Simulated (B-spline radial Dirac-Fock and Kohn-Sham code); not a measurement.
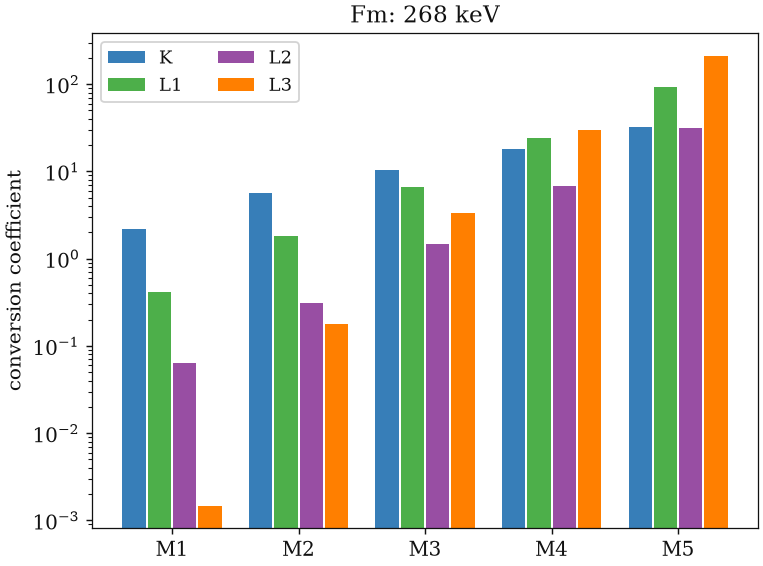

Figure. Internal conversion coefficients by shell for magnetic multipoles at a transition energy of 268 keV (K and L shells). Species: fermium (Z = 100). Computed with a B-spline radial code: a Dirac–Hartree–Slater potential of the neutral atom, no hole, surface-current nucleus.

The shells shown sum to 2.68 (M1), 8.01 (M2), 21.8 (M3), 79.6 (M4), 368 (M5). The largest bar is K for M1, K for M2, K for M3, L3 for M4, L3 for M5.
